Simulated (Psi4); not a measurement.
Run report: C2H8GaN, single-point calculation

- system: C2H8GaN
- method: B3LYP/def2-SVP, RKS, dispersion D3(BJ) (Psi4 1.11)

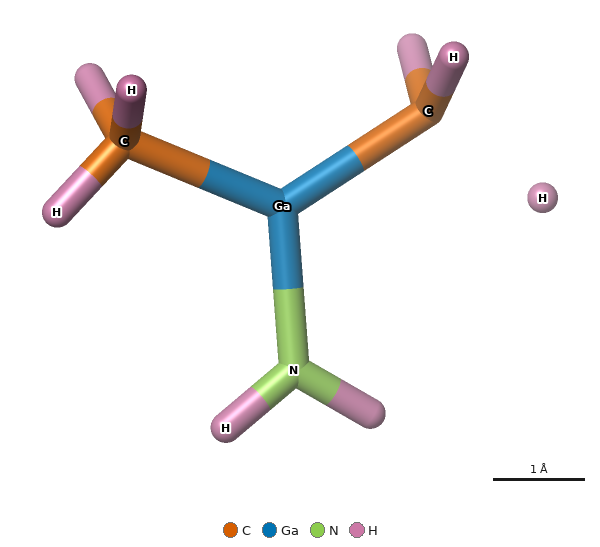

Figure 1. The structure (stick view, seen at a tilt). Sticks mark near contacts. Bond lengths as drawn: C–Ga 1.97 Å, C–H 1.09 Å, Ga–N 1.82 Å and H–N 1.01 Å.

**Input (job.py)**
```python
import psi4

psi4.set_memory('1600 MB')
psi4.set_num_threads(1)
psi4.set_output_file('run.log', False)

mol = psi4.geometry("""
C     -0.09440883     3.28340103    -0.14202615
Ga     0.69511875    -0.29385052     0.48366217
C      3.56958116    -1.58850189     2.45162296
N     -1.43649232    -2.62822920    -0.89035769
H     -2.62653034     3.60994382    -1.88783640
H     -0.40186727     4.28155437     1.63998559
H      1.47916612     4.21881546    -1.09841654
H      3.51666882    -0.85944555     4.38330100
H      3.57165985    -3.64887028     2.53609372
H      5.35612823    -0.97188426     1.61825374
H     -2.96792637    -2.19680473    -1.93027398
H     -1.23126806    -4.50812875    -0.69836152
units bohr
symmetry c1
""")

psi4.set_options({
    'basis': 'def2-SVP',
})

E = psi4.energy("B3LYP-D3BJ")
print('E =', round(E, 9))
```

Machine: 1 thread of Intel Xeon @ 2.50GHz (Skylake/Cascade Lake), 160 GiB of memory available, shared host.

Command:
```bash
python job.py
```

**The program's output**
```
:01:03:05,33 INFO     [psi4.driver.task_planner:259] PLANNING Atomic:  keywords={'function_kwargs': {}}
:01:03:05,37 INFO     [psi4.driver.driver:531] Compute energy(): method=b3lyp-d3bj, basis=def2-svp, molecule=default, nre=275.1904541270451

    h
    h
    h

    -----------------------------------------------------------------------

    Memory:     1.5 GiB
    Threads:    1
                ecpint, einsums, f̶o̶r̶t̶e̶, gauxc, gcp, g̶d̶m̶a̶, geometric, g̶p̶u̶_̶d̶f̶c̶c̶,
                i̶n̶t̶e̶g̶r̶a̶t̶o̶r̶x̶x̶, i̶p̶i̶, libefp, m̶d̶i̶, m̶p̶2̶d̶, m̶r̶c̶c̶, ooo,
                o̶p̶e̶n̶f̶e̶r̶m̶i̶o̶n̶p̶s̶i̶4̶, pcmsolver, p̶s̶i̶4̶f̶o̶c̶k̶c̶i̶, p̶s̶i̶x̶a̶s̶,
                p̶y̶e̶i̶n̶s̶u̶m̶s̶, r̶e̶s̶p̶, s̶i̶m̶i̶n̶t̶, s̶n̶s̶m̶p̶2̶,
                v̶2̶r̶d̶m̶_̶c̶a̶s̶s̶c̶f̶

   => Loading Basis Set <=

    Name: DEF2-SVP
    Role: ORBITAL
    Keyword: BASIS

   => B3LYP-D3(BJ): Empirical Dispersion <=

        s6 =       1.000000
        s8 =       1.988900
        a1 =       0.398100
        a2 =       4.421100

         ---------------------------------------------------------
                                   SCF
                              RKS Reference
                        1 Threads,   1525 MiB Core
         ---------------------------------------------------------

  ==> Geometry <==

    Molecular point group: c1
    Full point group: C1

    Geometry (in Bohr), charge = 0, multiplicity = 1:

       Center              X                  Y                   Z               Mass
    ------------   -----------------  -----------------  -----------------  -----------------
         C           -0.757473605038     3.603370767061    -0.604518381543    12.000000000000
         GA           0.032053974962     0.026119217061     0.021169938457    68.925573500000
         C            2.906516384962    -1.268532152939     1.989130728457    12.000000000000
         N           -2.099557095038    -2.308259462939    -1.352849921543    14.003074004430
         H           -3.289595115038     3.929913557061    -2.350328631543     1.007825032230
         H           -1.064932045038     4.601524107061     1.177493358457     1.007825032230
         H            0.816101344962     4.538785197061    -1.560908771543     1.007825032230
         H            2.853604044962    -0.539475812939     3.920808768457     1.007825032230
         H            2.908595074962    -3.328900542939     2.073601488457     1.007825032230
         H            4.693063454962    -0.651914522939     1.155761508457     1.007825032230
         H           -3.630991145038    -1.876834992939    -2.392766211543     1.007825032230
         H           -1.894332835038    -4.188159012939    -1.160853751543     1.007825032230

  Running in c1 symmetry.

  Rotational constants: A =      0.18791  B =      0.15629  C =      0.08810 [cm^-1]
  Rotational constants: A =   5633.33461  B =   4685.45477  C =   2641.24735 [MHz]
  Nuclear repulsion =  275.190454127045030

  Charge       = 0
  Multiplicity = 1
  Electrons    = 58
  Nalpha       = 29
  Nbeta        = 29

  ==> Algorithm <==

  SCF Algorithm Type is DF.
  DIIS enabled.
  MOM disabled.
  Fractional occupation disabled.
  Guess Type is SAD.
  Energy threshold   = 1.00e-06
  Density threshold  = 1.00e-06
  Integral threshold = 1.00e-12

  ==> Primary Basis <==

  Basis Set: DEF2-SVP
    Blend: DEF2-SVP
    Number of shells: 54
    Number of basis functions: 114
    Number of Cartesian functions: 120
    Spherical Harmonics?: true
    Max angular momentum: 2

  ==> DFT Potential <==

   => LibXC <=

    Version 7.1.2

   => Composite Functional: B3LYP-D3BJ2B <=

    B3LYP-d3bj2b Hyb-GGA Exchange-Correlation Functional

    Deriv               =              1
    GGA                 =           TRUE
    Meta                =          FALSE

    Exchange Hybrid     =           TRUE
    MP2 Hybrid          =          FALSE

   => Exchange Functionals <=

    0.0800   Slater exchange
    0.7200         Becke 88

   => Exact (HF) Exchange <=

    0.2000               HF

   => Correlation Functionals <=

    0.1900   Vosko, Wilk & Nusair (VWN5_RPA)
    0.8100   Lee, Yang & Parr

   => LibXC Density Thresholds  <==

    XC_HYB_GGA_XC_B3LYP:  1.00E-15

   => Molecular Quadrature <=

    Radial Scheme          =       TREUTLER
    Pruning Scheme         =           NONE
    Nuclear Scheme         =       TREUTLER

    Blocking Scheme        =         OCTREE
    BS radius alpha        =              1
    Pruning alpha          =              1
    Radial Points          =             75
    Spherical Points       =            302
    Total Points           =         259262
    Total Blocks           =           1955
    Max Points             =            256
    Max Functions          =            112
    Weights Tolerance      =       1.00E-15

   => Loading Basis Set <=

    Name: (DEF2-SVP AUX)
    Role: JKFIT
    Keyword: DF_BASIS_SCF

  ==> Integral Setup <==

  DFHelper Memory: AOs need 0.067 GiB; user supplied 0.546 GiB.
  SCF_SUBTYPE=INCORE selected. In-core MEM_DF algorithm will be used.
  Using in-core AOs.

  ==> MemDFJK: Density-Fitted J/K Matrices <==

    J tasked:                   Yes
    K tasked:                   Yes
    wK tasked:                   No
    Memory [MiB]:               559
    Algorithm:                 Core
    Schwarz Cutoff:           1E-12
    Mask sparsity (%):       2.2315
    Fitting Condition:        1E-10

   => Auxiliary Basis Set <=

  Basis Set: (DEF2-SVP AUX)
    Blend: DEF2-UNIVERSAL-JKFIT
    Number of shells: 183
    Number of basis functions: 637
    Number of Cartesian functions: 802
    Spherical Harmonics?: true
    Max angular momentum: 5

  Cached 100.0% of DFT collocation blocks in 0.571 [GiB].

  Minimum eigenvalue in the overlap matrix is 1.3122619603E-02.
  Reciprocal condition number of the overlap matrix is 2.4509872776E-03.
    Using symmetric orthogonalization.

  ==> Pre-Iterations <==

  SCF Guess: Superposition of Atomic Densities via on-the-fly atomic UHF (no occupation information).

   -------------------------
    Irrep   Nso     Nmo
   -------------------------
     A        114     114
   -------------------------
    Total     114     114
   -------------------------

  ==> Iterations <==

                           Total Energy        Delta E     RMS |[F,P]|

   @DF-RKS iter SAD: -2056.36960318719366   -2.05637e+03   0.00000e+00
   @DF-RKS iter   1: -2058.25708593567015   -1.88748e+00   2.31201e-02 DIIS/ADIIS
   @DF-RKS iter   2: -2005.30723111849579    5.29499e+01   6.91198e-02 DIIS/ADIIS
   @DF-RKS iter   3: -2059.69958289847955   -5.43924e+01   1.25184e-02 DIIS/ADIIS
   @DF-RKS iter   4: -2060.16902175129917   -4.69439e-01   4.55806e-03 DIIS/ADIIS
   @DF-RKS iter   5: -2060.30290270159776   -1.33881e-01   8.32880e-04 DIIS/ADIIS
   @DF-RKS iter   6: -2060.30689844531435   -3.99574e-03   3.45659e-04 DIIS/ADIIS
   @DF-RKS iter   7: -2060.30759202176023   -6.93576e-04   1.09498e-04 DIIS/ADIIS
   @DF-RKS iter   8: -2060.30766486730909   -7.28455e-05   1.54464e-05 DIIS
   @DF-RKS iter   9: -2060.30766553576905   -6.68460e-07   1.02673e-05 DIIS
   @DF-RKS iter  10: -2060.30766624596936   -7.10200e-07   1.17775e-06 DIIS
   @DF-RKS iter  11: -2060.30766625164142   -5.67206e-09   2.45117e-07 DIIS
  Energy and wave function converged.

  ==> Post-Iterations <==

   Electrons on quadrature grid:
      Ntotal   =   57.9999792998 ; deviation = -2.070e-05

    Orbital Energies [Eh]
    ---------------------

    Doubly Occupied:

       1A   -372.493263     2A    -45.876673     3A    -40.643630
       4A    -40.639484     5A    -40.639412     6A    -14.289764
       7A    -10.198775     8A    -10.164255     9A     -5.466704
      10A     -3.758053    11A     -3.748384    12A     -3.747357
      13A     -0.831681    14A     -0.809296    15A     -0.806073
      16A     -0.804968    17A     -0.804161    18A     -0.774336
      19A     -0.667298    20A     -0.642925    21A     -0.462388
      22A     -0.431096    23A     -0.397097    24A     -0.391727
      25A     -0.387574    26A     -0.324111    27A     -0.312373
      28A     -0.266486    29A     -0.241732

    Virtual:

      30A     -0.012153    31A      0.001656    32A      0.032528
      33A      0.075669    34A      0.090130    35A      0.124600
      36A      0.125031    37A      0.139503    38A      0.150626
      39A      0.154813    40A      0.170537    41A      0.192196
      42A      0.205006    43A      0.305049    44A      0.364299
      45A      0.365763    46A      0.378146    47A      0.440796
      48A      0.446773    49A      0.472596    50A      0.510007
      51A      0.530232    52A      0.553247    53A      0.592329
      54A      0.601213    55A      0.618419    56A      0.646177
      57A      0.658759    58A      0.684708    59A      0.688645
      60A      0.690963    61A      0.699752    62A      0.706469
      63A      0.765502    64A      0.820878    65A      0.831609
      66A      0.836921    67A      0.894334    68A      0.928215
      69A      0.978559    70A      1.007896    71A      1.259616
      72A      1.287681    73A      1.315886    74A      1.362033
      75A      1.397542    76A      1.440928    77A      1.473107
      78A      1.544235    79A      1.651444    80A      1.653317
      81A      1.723781    82A      1.739535    83A      1.762184
      84A      1.771169    85A      1.784226    86A      1.848860
      87A      1.891550    88A      1.907444    89A      1.948618
      90A      1.987862    91A      2.061949    92A      2.127620
      93A      2.132700    94A      2.146436    95A      2.161412
      96A      2.172849    97A      2.239319    98A      2.240282
      99A      2.297197   100A      2.379936   101A      2.418410
     102A      2.426816   103A      2.450497   104A      2.469370
     105A      2.494110   106A      2.623334   107A      2.714130
     108A      2.790228   109A      2.890714   110A      2.929504
     111A      2.935939   112A      2.937034   113A      3.137541
     114A      3.354661

    Final Occupation by Irrep:
              A
    DOCC [    29 ]
    NA   [    29 ]
    NB   [    29 ]

  @DF-RKS Final Energy: -2060.30766625164142

   => Energetics <=

    Nuclear Repulsion Energy =            275.1904541270450295
    One-Electron Energy =               -3414.4408392938366887
    Two-Electron Energy =                1156.0960605985692382
    DFT Exchange-Correlation Energy =     -77.1396140180635825
    Empirical Dispersion Energy =          -0.0137276653554483
    VV10 Nonlocal Energy =                  0.0000000000000000
    Total Energy =                      -2060.3076662516414217

Computation Completed

Properties will be evaluated at   0.000000,   0.000000,   0.000000 [a0]

Properties computed using the SCF density matrix

 Multipole Moments:

 ------------------------------------------------------------------------------------
     Multipole            Electronic (a.u.)      Nuclear  (a.u.)        Total (a.u.)
 ------------------------------------------------------------------------------------

 L = 1.  Multiply by 2.5417464519 to convert [e a0] to [Debye]
 Dipole X            :         -0.4960319            0.5825430            0.0865111
 Dipole Y            :         -1.3802029            1.1458491           -0.2343537
 Dipole Z            :         -0.2883431            0.3568005            0.0684574
 Magnitude           :                                                    0.2590218

 ------------------------------------------------------------------------------------

	total time  =         13 seconds =       0.22 minutes
```

**Standard output**
```
E = -2060.307666252
```

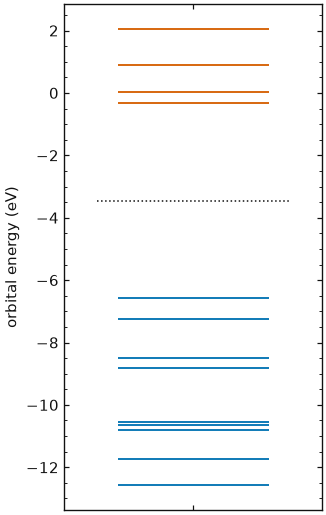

Figure 2. Orbital energies near the frontier; the dotted line parts filled from empty levels, and levels within 0.02 eV of each other stand side by side. Highest filled −6.58 eV, lowest empty −0.33 eV, 6.25 eV apart.

**Key numbers**

```tsv
quantity	value
outcome	converged
total energy	−2060.307666 hartree
dispersion energy	−0.013728 hartree
basis functions	114
HOMO	−6.58 eV
LUMO	−0.33 eV
dipole moment	0.66 D
wall time	15 s
peak memory	0.88 GiB
```
